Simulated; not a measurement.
C$_{3}$H$_{3}$ClO (SMILES O=C/C=C/Cl)

Input file:

```
crystal:
  periodic: [false, false, false]
  atoms:
    - {symbol: C, position_ang: [-1.468344, 0.079642, -0.580370]}
    - {symbol: C, position_ang: [-0.221720, -0.204308, 0.143024]}
    - {symbol: C, position_ang: [0.918012, 0.398894, -0.237912]}
    - {symbol: Cl, position_ang: [2.437943, 0.157070, 0.517980]}
    - {symbol: O, position_ang: [-2.538713, -0.417093, -0.306783]}
    - {symbol: H, position_ang: [-1.359526, 0.810013, -1.429598]}
    - {symbol: H, position_ang: [-0.260871, -0.907608, 0.980752]}
    - {symbol: H, position_ang: [0.953708, 1.102862, -1.077449]}
basis:
  gaussian:
    orbitals: def2-TZVPD
magnetization:
  spin_polarized: false
hamiltonian:
  xc: pbe0
output:
  forces: true
  orbitals: {seedname: orbitals}
```

Run with:

```sh
dft run input.yaml --threads 2 --pin off --max-ram 5220MiB --events-out events.jsonl --progress --plain --runs-dir runs
```

Geometry: r2SCAN-D4/def2-SVP.

All numbers below come from isolated molecule in a Gaussian basis; Kohn-Sham density functional theory, functional PBE0.

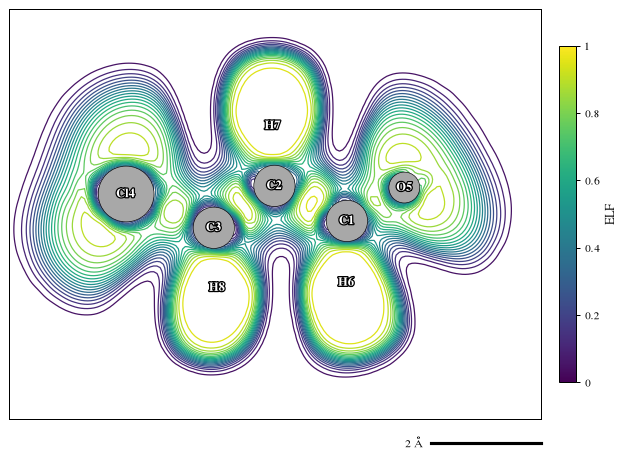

Figure 1. ELF on the molecular plane. Grey discs cover the atomic cores.

Question: Describe what can be read from this map.

Answer: The plane passes through C, Cl, O and H nuclei.
C–O (1.21 Å): the ELF peaks at about 0.85 between the atoms (a short, multiple covalent bond).
C–C (1.34 Å): the ELF peaks at about 0.95 between the atoms (a multiple bond).
C–Cl (1.71 Å): the ELF peaks at about 0.90 between the atoms, as expected for a covalent bond.
C–H (1.09 Å): the ELF climbs to about 1 towards the hydrogen, as it does in any bond to H (a covalent bond by its length).
C–C (1.47 Å): the ELF peaks at about 0.95 between the atoms: localised, covalent bonding.
The ELF also peaks beside Cl4 and O5, away from the bonds: lone-pair regions.

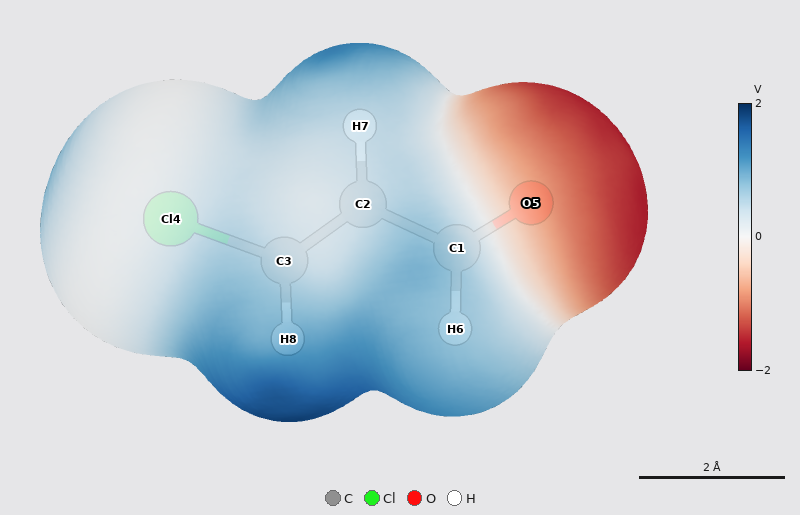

Figure 2. The molecular electrostatic potential painted on the density surface at 0.002 e/bohr³, seen at a tilt; the colour scale runs from red (negative) to blue (positive).

Question: Which sites attract a positive test charge, and which a negative one?

Answer: A positive charge is drawn to the negative regions and a negative charge to the positive ones. The most negative region (about −1.6 V) lies over O5, the most positive (about +1.8 V) over H8. Cl4 shows a σ-hole: about +1.0 V at the tip opposite its bond, against about +0.1 V on its flanks. O5 is a likely acceptor of a hydrogen bond.

Question: What dipole moment does the calculation give?

Answer: Its dipole moment is 2.71 D.

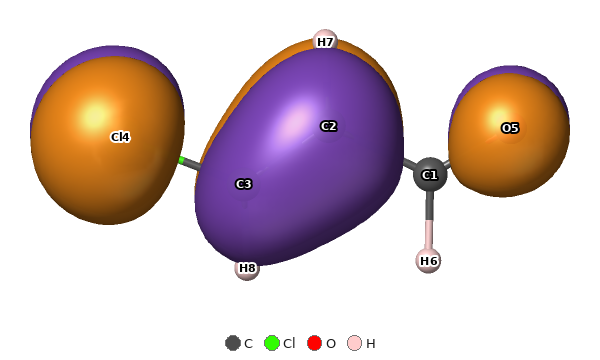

Figure 3. The HOMO−1 at ±0.08 Å⁻³ᐟ² (orange and purple are the two phases), seen across its widest extent.

Question: Where does this orbital lie, and at what energy?

Answer: By Hirshfeld shares it lies mainly on Cl4 (about 30 %), C2 (about 30 %), C3 (about 20 %) and O5 (about 10 %); it changes sign across the molecular plane (π type); π-bonding across C2–C3; π-antibonding (a node) across C3–Cl4. Its energy is −8.22 eV.

Time and hardware: the run behind this (8 atoms in its input) needed 5.1 s on 2 threads of Intel Xeon Platinum 8375C (Ice Lake). The host was shared with other jobs. The program was a development build.
